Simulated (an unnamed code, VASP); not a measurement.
# Hf in two plane-wave programs

One calculation is typed for both programs; each brings its own data sets and cutoff. How far apart do they land? The cell is taken from a series of runs on this material, whose earlier steps may have relaxed or scaled it; both programs get it as it stands.

Calculated with the unnamed code; plane waves, with VASP 6.6.1 beside it; zone-centre phonons at PBE.

**1. Set-up**

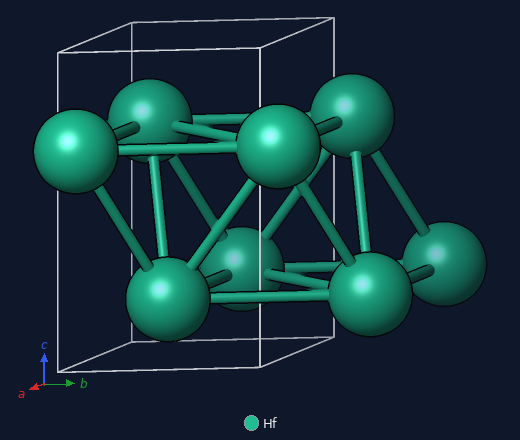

The cell as given, slightly off an axis (hafnium teal). 2×2×1 cells are drawn.

As a file:

```
Hf
1.0
     3.20500    0.00000    0.00000
    -1.60250    2.77561    0.00000
     0.00000    0.00000    5.06559
Hf
2
Direct
  0.66667 0.33333 0.75000
  0.33333 0.66667 0.25000
```

**2. VASP: zone-centre phonons, PBE**

Second derivatives magnify differences that forces hide, and they need a tight electronic threshold.

Lines of VASP's logs that name or quote its potential files are left out.

The input, INCAR:

```
SYSTEM = Hf
PREC = Accurate
ENCUT = 500
EDIFF = 1E-08
NELM = 120
ISMEAR = 1
SIGMA = 0.2
LREAL = .FALSE.
ALGO = Normal
GGA = PE
NBANDS = 16
LASPH = .TRUE.
LORBIT = 11
LWAVE = .FALSE.
LCHARG = .FALSE.
ISIF = 2
IBRION = 8
GGA_COMPAT = .FALSE.
KPAR = 2
```

The input, POSCAR:

```
Hf
1.0
    3.2049984030      0.0000000000      0.0000000000
   -1.6024992015      2.7756100361      0.0000000000
    0.0000000000      0.0000000000      5.0655910167
Hf
2
Direct
    0.6666666666      0.3333333332      0.7500000000
    0.3333333332      0.6666666666      0.2500000000
```

The input, KPOINTS:

```
Automatic mesh
0
Gamma
15 15 8
0 0 0
```

PAW data sets: Hf_pv (PBE family, release 64).

On the command line:

```bash
> mpirun -np 2 vasp_std
```

Numbers of over 12 decimals in the logs are rounded to 6 here.

What it wrote:

```text
[banner, memory and clock lines left out]
running    2 mpi-ranks, on    1 nodes
 distrk:  each k-point on    1 cores,    2 groups
 distr:  one band on    1 cores,    1 groups

 POSCAR found type information on POSCAR Hf
 POSCAR found :  1 types and       2 ions
 LDA part: xc-table for (Slater+PW92), standard interpolation
 POSCAR, INCAR and KPOINTS ok, starting setup
 FFT: planning ... GRIDC
 FFT: planning ... GRID_SOFT
 FFT: planning ... GRID
 WAVECAR not read
 entering main loop
       N       E                     dE             d eps       ncg     rms          rms(c)
DAV:   1     0.470918571715E+02    0.47092E+02   -0.11353E+04  4344   0.115E+03
DAV:   2    -0.189706197356E+02   -0.66062E+02   -0.64647E+02  5760   0.248E+02
DAV:   3    -0.205606031422E+02   -0.15900E+01   -0.15807E+01  5688   0.265E+01
DAV:   4    -0.205739224431E+02   -0.13319E-01   -0.13315E-01  5432   0.292E+00
DAV:   5    -0.205740919919E+02   -0.16955E-03   -0.16952E-03  5720   0.276E-01    0.648E+01
DAV:   6    -0.200433809784E+02    0.53071E+00   -0.50672E-01  5200   0.483E+00    0.384E+01
DAV:   7    -0.198593746444E+02    0.18401E+00   -0.85719E-01  5296   0.602E+00    0.187E+00
DAV:   8    -0.198489183165E+02    0.10456E-01   -0.55195E-02  5016   0.160E+00    0.270E-01
DAV:   9    -0.198490228371E+02   -0.10452E-03   -0.11271E-03  6024   0.250E-01    0.191E-01
DAV:  10    -0.198490086472E+02    0.14190E-04   -0.57731E-05  5160   0.534E-02    0.221E-01
DAV:  11    -0.198490123690E+02   -0.37218E-05   -0.59327E-06  5696   0.189E-02    0.974E-03
DAV:  12    -0.198490123912E+02   -0.22172E-07   -0.39160E-07  5392   0.424E-03    0.284E-03
DAV:  13    -0.198490123530E+02    0.38219E-07   -0.97574E-09  4192   0.856E-04    0.196E-03
DAV:  14    -0.198490123043E+02    0.48645E-07   -0.10053E-09  3072   0.269E-04    0.277E-04
DAV:  15    -0.198490123020E+02    0.23124E-08   -0.17294E-10  3040   0.106E-04
   1 F= -.19849012E+02 E0= -.19850408E+02  d E =0.418840E-02
 Linear response reoptimize wavefunctions to high precision
DAV:   1    -0.198490123000E+02    0.19718E-08   -0.42324E-11  2960   0.532E-05
DAV:   2    -0.198490123000E+02   -0.45475E-11   -0.92041E-12  2768   0.242E-05
 Linear response DOF=           2
 Linear response progress:
  Degree of freedom:   1/  2
       N       E                     dE             d eps       ncg     rms          rms(c)
RMM:   1    -0.203598937465E+00   -0.20360E+00    0.45594E+00 18556   0.121E+01
RMM:   2    -0.209789601569E+00   -0.61907E-02   -0.38248E-02 27732   0.123E+00    0.567E-01
RMM:   3    -0.208917440909E+00    0.87216E-03   -0.45902E-03 34688   0.271E-01    0.122E-01
RMM:   4    -0.208530531572E+00    0.38691E-03   -0.52440E-04 41323   0.941E-02    0.186E-01
RMM:   5    -0.208069146284E+00    0.46139E-03   -0.45861E-05 37563   0.446E-02    0.176E-02
RMM:   6    -0.207970157172E+00    0.98989E-04   -0.15836E-05 42664   0.165E-02    0.344E-02
RMM:   7    -0.207973136336E+00   -0.29792E-05   -0.20662E-05 38305   0.671E-03    0.390E-02
RMM:   8    -0.207965385411E+00    0.77509E-05    0.45454E-06 39179   0.282E-03    0.592E-03
RMM:   9    -0.207965432117E+00   -0.46706E-07   -0.48280E-06 43100   0.747E-04    0.203E-03
RMM:  10    -0.207965799552E+00   -0.36743E-06   -0.22869E-06 40476   0.243E-04    0.315E-04
RMM:  11    -0.207966325997E+00   -0.52645E-06   -0.10448E-06 41833   0.142E-04    0.755E-04
RMM:  12    -0.207966332648E+00   -0.66503E-08   -0.65570E-07 42504   0.613E-05    0.636E-05
RMM:  13    -0.207966381052E+00   -0.48404E-07   -0.29126E-07 40414   0.341E-05    0.107E-04
RMM:  14    -0.207966405287E+00   -0.24234E-07   -0.16588E-07 39155   0.205E-05    0.191E-05
RMM:  15    -0.207966418944E+00   -0.13658E-07   -0.82809E-08 36923   0.137E-05    0.249E-05
RMM:  16    -0.207966424916E+00   -0.59723E-08   -0.52232E-08 31571   0.101E-05    0.139E-05
 first order change of Fermi-energy  -0.20313E-05
 force on displaced ion       1 direction 1 :  -2.200   0.000   0.000
 Linear response progress:
  Degree of freedom:   2/  2
       N       E                     dE             d eps       ncg     rms          rms(c)
RMM:   1    -0.243945004140E+00   -0.24395E+00    0.47941E+00  6409   0.124E+01
RMM:   2    -0.254507469608E+00   -0.10562E-01   -0.42674E-02  9571   0.127E+00    0.708E-01
RMM:   3    -0.254051946107E+00    0.45552E-03   -0.56902E-03 11271   0.284E-01    0.194E-01
RMM:   4    -0.253630454453E+00    0.42149E-03   -0.63792E-04 13417   0.102E-01    0.199E-01
RMM:   5    -0.253311037753E+00    0.31942E-03   -0.21179E-04 12806   0.466E-02    0.452E-02
RMM:   6    -0.253174396754E+00    0.13664E-03   -0.84818E-06 11561   0.222E-02    0.466E-02
RMM:   7    -0.253194940382E+00   -0.20544E-04   -0.41867E-06 12849   0.670E-03    0.197E-02
RMM:   8    -0.253201648008E+00   -0.67076E-05   -0.22153E-06 13397   0.308E-03    0.500E-03
RMM:   9    -0.253187409438E+00    0.14239E-04    0.59525E-06 12337   0.206E-03    0.206E-03
RMM:  10    -0.253186917705E+00    0.49173E-06    0.22952E-06 13581   0.553E-04    0.628E-04
RMM:  11    -0.253187087972E+00   -0.17027E-06    0.15580E-06 13546   0.243E-04    0.116E-04
RMM:  12    -0.253187218321E+00   -0.13035E-06    0.21585E-07 13561   0.812E-05    0.404E-05
RMM:  13    -0.253187195990E+00    0.22331E-07    0.37736E-07 13551   0.378E-05    0.302E-05
RMM:  14    -0.253187244908E+00   -0.48917E-07    0.17179E-07 13551   0.201E-05    0.606E-06
RMM:  15    -0.253187237250E+00    0.76580E-08    0.20398E-07 13346   0.128E-05    0.261E-06
RMM:  16    -0.253187262049E+00   -0.24799E-07    0.21289E-08 11357   0.908E-06    0.775E-07
RMM:  17    -0.253187258305E+00    0.37437E-08    0.73803E-08 10090   0.763E-06    0.137E-06
 first order change of Fermi-energy  -0.15764E-03
 force on displaced ion       1 direction 3 :  -0.000   0.000  -2.944
 Linear response finished
```

OUTCAR, selected parts (step 2):

```text
ion  position               nearest neighbor table
   1  0.667  0.333  0.750-   2 3.14   2 3.14   2 3.14   2 3.14   2 3.14   2 3.14
   2  0.333  0.667  0.250-   1 3.14   1 3.14   1 3.14   1 3.14   1 3.14   1 3.14

  LATTYP: Found a hexagonal cell.
 ALAT       =     3.2049984030
 C/A-ratio  =     1.5805284059

 Subroutine GETGRP returns: Found 24 space group operations
 (whereof 12 operations were pure point group operations)

The static configuration has the point symmetry D_3d.
 The point group associated with its full space group is D_6h.

 Found    135 irreducible k-points:

   k-points           NKPTS =    135   k-points in BZ     NKDIM =    135   number of bands    NBANDS=     16

   dimension x,y,z NGX =    24 NGY =   24 NGZ =   40
   dimension x,y,z NGXF=    48 NGYF=   48 NGZF=   80

   ENCUT  =  500.0 eV  36.75 Ry    6.06 a.u.   5.84  5.84  9.24*2*pi/ulx,y,z

   NELECT =      20.0000    total number of electrons

 k-points in reciprocal lattice and weights: Automatic mesh
   0.00000000  0.00000000  0.00000000       0.001
   0.06666667  0.00000000  0.00000000       0.003
   0.13333333  0.00000000  0.00000000       0.003
   0.20000000  0.00000000  0.00000000       0.003
   0.26666667  0.00000000  0.00000000       0.003
   0.33333333  0.00000000  0.00000000       0.003
   0.40000000  0.00000000  0.00000000       0.003
   0.46666667  0.00000000  0.00000000       0.003
   0.06666667  0.06666667  0.00000000       0.003
[...]
0.33333333  0.26666667  0.50000000       0.007
   0.33333333  0.33333333  0.50000000       0.001

 average (electrostatic) potential at core
       1 -37.4637       2 -37.4637

  Total       -0.1136387     -0.1136387     -0.1426401      0.0000000      0.0000000      0.0000000
  in kB       -4.0403640     -4.0403640     -5.0714947      0.0000000      0.0000000      0.0000000
  external PRESSURE =      -4.3840743 kB  Pullay stress =       0.0000000 kB

  energy-cutoff  :      500.00
  volume of cell :       45.06
      direct lattice vectors                 reciprocal lattice vectors
     3.204998403  0.000000000  0.000000000     0.312012636  0.180140579  0.000000000
    -1.602499201  2.775610036  0.000000000     0.000000000  0.360281159  0.000000000
     0.000000000  0.000000000  5.065591017     0.000000000  0.000000000  0.197410331

 POSITION                                       TOTAL-FORCE (eV/Angst)
 -----------------------------------------------------------------------------------
      1.60250      0.92520      3.79919         0.000000     -0.000000      0.000000
     -0.00000      1.85041      1.26640        -0.000000      0.000000      0.000000
 -----------------------------------------------------------------------------------
    total drift:                                0.000000      0.000000      0.000000

 Eigenvectors and eigenvalues of the dynamical matrix
 ----------------------------------------------------

   1 f  =    2.839467 THz    17.840894 2PiTHz   94.714408 cm-1    11.743085 meV
             X         Y         Z           dx          dy          dz
      1.602499  0.925203  3.799193     0.000000    0.000000    0.707107
     -0.000000  1.850407  1.266398     0.000000    0.000000   -0.707107

   2 f  =    2.454348 THz    15.421126 2PiTHz   81.868250 cm-1    10.150365 meV
             X         Y         Z           dx          dy          dz
      1.602499  0.925203  3.799193     0.000000    0.707107   -0.000000
     -0.000000  1.850407  1.266398     0.000000   -0.707107    0.000000

   3 f  =    2.454348 THz    15.421126 2PiTHz   81.868250 cm-1    10.150365 meV
             X         Y         Z           dx          dy          dz
      1.602499  0.925203  3.799193    -0.707107    0.000000    0.000000
     -0.000000  1.850407  1.266398     0.707107    0.000000    0.000000

   4 f  =    0.000000 THz     0.000000 2PiTHz    0.000000 cm-1     0.000000 meV
             X         Y         Z           dx          dy          dz
      1.602499  0.925203  3.799193     0.707107    0.000000    0.000000
     -0.000000  1.850407  1.266398     0.707107    0.000000    0.000000

   5 f  =    0.000000 THz     0.000000 2PiTHz    0.000000 cm-1     0.000000 meV
             X         Y         Z           dx          dy          dz
      1.602499  0.925203  3.799193     0.000000    0.707107   -0.000000
     -0.000000  1.850407  1.266398     0.000000    0.707107    0.000000

   6 f  =    0.000000 THz     0.000000 2PiTHz    0.000000 cm-1     0.000000 meV
             X         Y         Z           dx          dy          dz
      1.602499  0.925203  3.799193     0.000000    0.000000    0.707107
     -0.000000  1.850407  1.266398     0.000000    0.000000    0.707107

 ELASTIC MODULI CONTR FROM IONIC RELAXATION (kBar)
 Direction    XX          YY          ZZ          XY          YZ          ZX
 --------------------------------------------------------------------------------
 XX        -149.1815    149.1815     -0.0000      0.0000     -0.0000      0.0000
 YY         149.1815   -149.1815      0.0000     -0.0000      0.0000      0.0000
 ZZ          -0.0000      0.0000     -0.0000      0.0000     -0.0000      0.0000
 XY           0.0000     -0.0000      0.0000   -149.1815     -0.0000      0.0000
 YZ          -0.0000      0.0000     -0.0000     -0.0000     -0.0000      0.0000
 ZX           0.0000      0.0000      0.0000      0.0000      0.0000      0.0000
 --------------------------------------------------------------------------------
```

**3. The unnamed code: zone-centre phonons, PBE**

The unnamed code runs on its PAW soft_1 files.

The same cell, functional, mesh and smearing now go to the unnamed code, which takes its cutoff from its data sets.

The input, input.yaml:

```yaml
crystal:
  lattice:
    - [3.204998403, 0.0, 0.0]
    - [-1.6024992015, 2.7756100361, 0.0]
    - [0.0, 0.0, 5.0655910167]
  atoms:
    - { symbol: Hf, position: [0.6666666667, 0.3333333333, 0.75] }
    - { symbol: Hf, position: [0.3333333333, 0.6666666667, 0.25] }
kpoints:
  mp_grid: { grid: [15, 15, 8] }
hamiltonian:
  xc: pbe
  pseudopotentials: { kind: paw, paw: { folder: soft_1 } }
scf:
  occupations: { method: methfessel_paxton, width: 0.2 }
output:
  eigenvalues: true
phonons:
  method: dfpt
```

On the command line:

```bash
> dft run input.yaml --threads 4 --pin off --max-ram 16384MiB --backend cpu --events-out ev --progress --plain --runs-dir out
```

What it wrote:

```text
zone centre: on kpoints.mp_grid the ground state, and the responses unless they are solved on pairs of k-points, stand on 320 of the mesh's 1800 k-points, reduced under 4 symmetry operations, with k and −k counted as one. Each operation leaves every solved displacement unchanged or reverses it
Engine: dft, aarch64-unknown-linux-gnu
Pseudopotentials: kind: paw
Pseudopotential: Hf, paw, valence charge 26, recommended cutoff 420 eV (normal), soft_1/Hf.paw
Functional definition: PBE
  parameter kappa = 0.804
  parameter beta = 0.066725
  exchange = pbe_x(kappa = kappa, mu = beta*pi^2/3)
  correlation = pbe_c(beta = beta)
Crystal: 2 atoms, lattice volume = 45.063 Å³
Basis set: ecut = 420 eV, 881 PW (Γ), exchange–correlation on 48×48×72 points (8 copies of the dense FFT grid, shifted against one another)
Bands: 32, of which v1, the nominal top of the filled ones, is band 26 counted from 1 (25 counted from 0)
Symmetry: 24 space group operations
k-points: 320 of 1800 (irreducible under 4 space group operations, time reversal used)
Non-local potential: Hf, projectors of the file, l = 0: 3, l = 1: 2, l = 2: 2, l = 3: 3
PAW form: soft (Blöchl's): semilocal exchange-correlation on the pseudo side does not see the compensation charge
PAW one-centre angular grid: Hf, 590 points (default); XC on 64 Gauss nodes
Initial density: superposition of atomic densities (chi_scale 0.1, normalization cell)
Initial wavefunctions: pseudopotential atomic-orbital guess
Functional: x = pbe(κ = 0.804, μ = 0.219515), c = pbe(β = 0.066725)
SCF iter   1: F=—  HF=-31444.636612 eV  |F-HF|=—  |Δ(HF+E_count)|=         —  Δρ=3.56e-2  dr2=6.96e-1  ethr=3.10e-3  ⟨swp⟩=4.9  Hψ=34438  notcnv=0
preconditioner: auto → Kerker (q_TF=auto, 2.794 Å⁻¹)  [metal: Δε(μ)=0.002 eV  Ē_g=16.915 eV  σ=0.200 eV  W_gap=0.01  n_scr=22 (ndim 8)  ℏωp=38.3 eV  f_vac=0.000  D(μ)=1.33/eV (n_scr^D=8)]
SCF iter   2: F=—  HF=-31444.505573 eV  |F-HF|=—  |Δ(HF+E_count)|=   1.31e-1  S|Δr|=    0.00e0  Δρ=2.30e-2  dr2=2.86e-1  ethr=1.34e-3  ⟨swp⟩=3.0  Hψ=19846  notcnv=0  defer=129
SCF iter   3: F=—  HF=-31444.459180 eV  |F-HF|=—  |Δ(HF+E_count)|=   4.64e-2  S|Δr|=    0.00e0  Δρ=8.87e-3  dr2=4.28e-2  ethr=5.50e-4  ⟨swp⟩=2.0  Hψ=16100  notcnv=0  defer=125
SCF iter   4: F=—  HF=-31444.412265 eV  |F-HF|=—  |Δ(HF+E_count)|=   4.69e-2  S|Δr|=    0.00e0  Δρ=3.31e-3  dr2=2.48e-3  ethr=8.23e-5  ⟨swp⟩=2.0  Hψ=18539  notcnv=0  defer=124
SCF iter   5: F=—  HF=-31444.413525 eV  |F-HF|=—  |Δ(HF+E_count)|=   1.26e-3  S|Δr|=    0.00e0  Δρ=8.57e-4  dr2=3.42e-4  ethr=4.78e-6  ⟨swp⟩=2.3  Hψ=18432  notcnv=0  defer=121
SCF iter   6: F=—  HF=-31444.413759 eV  |F-HF|=—  |Δ(HF+E_count)|=   2.33e-4  S|Δr|=    0.00e0  Δρ=1.70e-4  dr2=1.03e-5  ethr=6.57e-7  ⟨swp⟩=2.1  Hψ=18536  notcnv=0  defer=121
SCF iter   7: F=—  HF=-31444.413777 eV  |F-HF|=—  |Δ(HF+E_count)|=   1.84e-5  S|Δr|=    0.00e0  Δρ=4.07e-5  dr2=7.42e-7  ethr=1.98e-8  ⟨swp⟩=2.5  Hψ=19054  notcnv=0  defer=121
SCF iter   8: F=—  HF=-31444.413776 eV  |F-HF|=—  |Δ(HF+E_count)|=   9.24e-7  S|Δr|=    0.00e0  Δρ=8.08e-6  dr2=3.01e-8  ethr=1.43e-9  ⟨swp⟩=2.4  Hψ=14590  notcnv=0  defer=125
SCF iter   9: F=—  HF=-31444.413776 eV  |F-HF|=—  |Δ(HF+E_count)|=  6.22e-10  S|Δr|=    0.00e0  Δρ=1.68e-6  dr2=1.01e-9  ethr=5.78e-11  ⟨swp⟩=2.4  Hψ=18665  notcnv=0  defer=125
SCF iter  10: F=—  HF=-31444.413776 eV  |F-HF|=—  |Δ(HF+E_count)|=  1.09e-10  S|Δr|=    0.00e0  Δρ=3.06e-7  dr2=3.90e-11  ethr=1.94e-12  ⟨swp⟩=2.5  Hψ=18206  notcnv=0  defer=125
SCF iter  11: F=-31444.413776 eV  HF=-31444.413776 eV  |F-HF|=1.46e-11  |Δ(HF+E_count)|=  3.64e-12  S|Δr|=    0.00e0  Δρ=9.42e-8  dr2=2.12e-12  ethr=1.00e-12  ⟨swp⟩=10.8  Hψ=64198  notcnv=0
SCF 1 converged in 11 iterations: F = -31444.413776 eV  dr2 = 2.12e-12
  greatest PAW one-centre occupation: 0.999 electrons in one spin orbital (limit 2), on the Hf atom at site 1 (counted from 0), in its partial waves of l = 0
DFPT response loops at Γ: preconditioner auto → Kerker (q_TF=auto, 2.794 Å⁻¹) (partly filled bands, converged f_vac=0.000); β = 1.00, the filter's whole step (`scf.mixing.beta` (0.50) is not read by the response loops under this deck's `scf.mixing.preconditioner`; to damp them name `kerker` or `kerker_dos`, under which they read `scf.mixing.beta`, and type it under 1.00, their step now; both keys bind the ground state too); Broyden in place of MSR1
SCF converged after 11 iterations
Stability not checked: this state was not tested for a lower state beside it, because cold or Methfessel-Paxton smearing, or corrected tetrahedra, fill the levels in a way that the test cannot read (fill_not_monotonic; see scf.lower_state_search)
Free energy (F): -31444.413776 eV
Harris-Foulkes:  -31444.413776 eV  (|F-HF|=1.46e-11)
Internal energy: -31444.418008 eV  (E = F + TS)
E sigma→0 (E₀):  -31444.414834 eV
Entropy (-TS):   0.004232 eV (2.116 meV/atom)
Fermi energy:    18.033704 eV
--- Per-component energies (eV) ---
  E_band       = -26.724167
  E_kinetic    = 817.298322
  E_local      = -12664.170975  (includes V_loc(G=0)·N_el)
  E_nonlocal   = 115.758425
  E_hartree    = 6164.775344
  E_xc         = -533.070054
  E_vxc        = -509.478394  (∫ρ·V_xc dr)
  E_paw        = -15392.715679  (= ΣΔE_a)
  E_vpaw       = -115.682354  (= ΣTr[D̂ρ^β])
  E_aug_tail   = 0.000158  (compensation charges beyond the density's cutoff)
  E_ewald      = -9952.293547
  E_smearing   = 0.004232  (= −TS)
  E_closure    = 0.000000  (closes the sum)
  Σ components = -31444.413776   (vs F -31444.413776, Δ=0.00e0)
--- Band table (eV; the first three rows and the last of 320) ---
  k-point 0: bands = [... 22 lower, 10.6582, 14.3276, 18.6351, 19.1872, 19.1872, 19.4751, 20.0046, 20.0046, ... 2 higher]
  k-point 1: bands = [... 22 lower, 10.8013, 14.2500, 18.4370, 19.1042, 19.1042, 19.3495, 19.8854, 19.8854, ... 2 higher]
  k-point 2: bands = [... 22 lower, 11.2153, 13.9602, 18.0906, 18.9855, 18.9855, 19.0124, 19.6064, 19.6064, ... 2 higher]
  k-point 319: bands = [... 22 lower, 15.1242, 15.1242, 17.2509, 17.2509, 17.9994, 17.9994, 20.2291, 20.2291, ... 2 higher]
--- Phonons (Γ-DFPT): 2 representative perturbations + reference, on 320 of 1800 k-points (Σ response iterations 6) ---
  k mesh reduced under 4 symmetry operations, with k and −k counted as one. Each operation leaves every solved displacement unchanged or reverses it
  ASR residual: 3.384e-5 → 0.000e0 eV/Å²; symmetrization residual: 2.716e-12 eV/Å²
  ASR residual per site (eV/Å²): 3.38e-5 3.38e-5
  Γ frequencies (cm⁻¹): 0.00 0.00 0.00 81.58 81.58 97.05
  non-analytic LO–TO correction: not included (Born effective charges unavailable; polar crystals: no LO–TO splitting at Γ)
```

Run time: 29 s. Hardware: 4 threads of Arm Neoverse V2, shared host; peak memory 1.6 GiB.

**4. Differences**

Known differences besides the PAW data sets themselves: the data sets differ in valence electrons: 52 a cell in the unnamed code, 20 in VASP; the data sets hold 52 valence electrons in the unnamed code (PAW soft_1 files) and 20 in VASP; the cutoff is 420 eV in the unnamed code and 500 eV in VASP. Total energies have different zeros and are not compared.

The two programs side by side:

```
          quantity  unnamed  VASP  difference
mode 4 to 5 (cm⁻¹)    81.6  81.9     -0.35 %
     mode 6 (cm⁻¹)    97.0  94.7     +2.47 %
```

**5. Results**

```yaml
difference_in_mode_6_zone_centre_phonons_pbe: 2.5 %
```

In words: The difference in mode 6 is 2.5 % (zone-centre phonons, PBE), within the 3 % picked in this series as the mark of a large difference. How closely two codes agree says nothing of how well the functional describes the real material.

[Lines on the potential files, build, host, timing and source positions are cut from VASP's logs without a mark.]

[Logs are printed without paths, hosts, clocks, repeated set-up lines and the standing remarks that a program may print on its own settings, such as how far it seeks lower states.]

[Hosts, paths, dates, database ids (printed as entryN), source tags and the programs' standing remarks are cut or masked in the printed files.]
